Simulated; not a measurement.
# 70SiO₂–30Na₂O (mol %) glass: distribution of bond angles

A 70SiO₂–30Na₂O (mol %) glass at 2.46 g/cm³. 90 atoms were held at 4000 K as a melt, then quenched to 300 K at 60 K/ps, with the pair potential of Pedone and co-workers (2006). After that cell and atoms were relaxed with PBEsol, which took the density from 2.39 to 2.46 g/cm³.

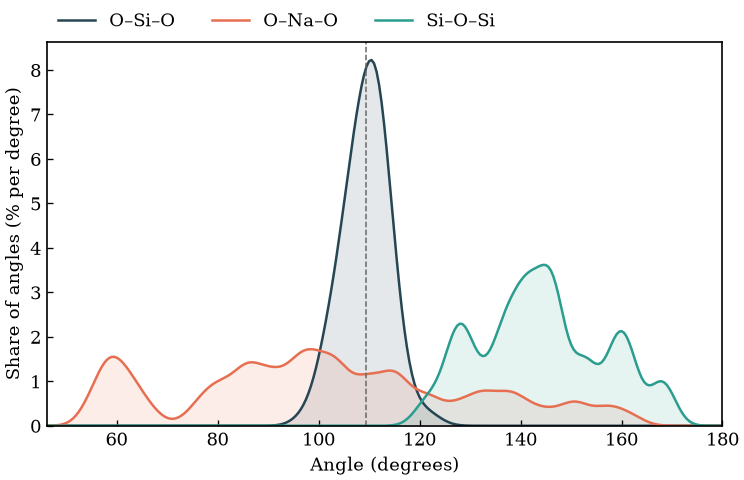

The O–Si–O angles average 109.4° with a standard deviation of 4.4°; every Si atom has four neighbours, and a regular tetrahedron has 109.5° (dashed). The O–Na–O angles average 101.7° with a standard deviation of 28.0°; 8 of the 18 Na atoms have five neighbours, 5 six, 3 seven and 2 four, counted to 3.1 Å. The Si–O–Si angles average 144.2° with a standard deviation of 12.3°. The curves are smoothed by 2.5°.

Unless a measurement is named, the values are calculated.

Cost of the run (cell relaxation, PBEsol, Na6Si7O17, 90 atoms, k-mesh 1×1×1, cutoff 420 eV): 37 s of wall time on 8 threads of Intel Xeon at 2.70GHz, shared host.
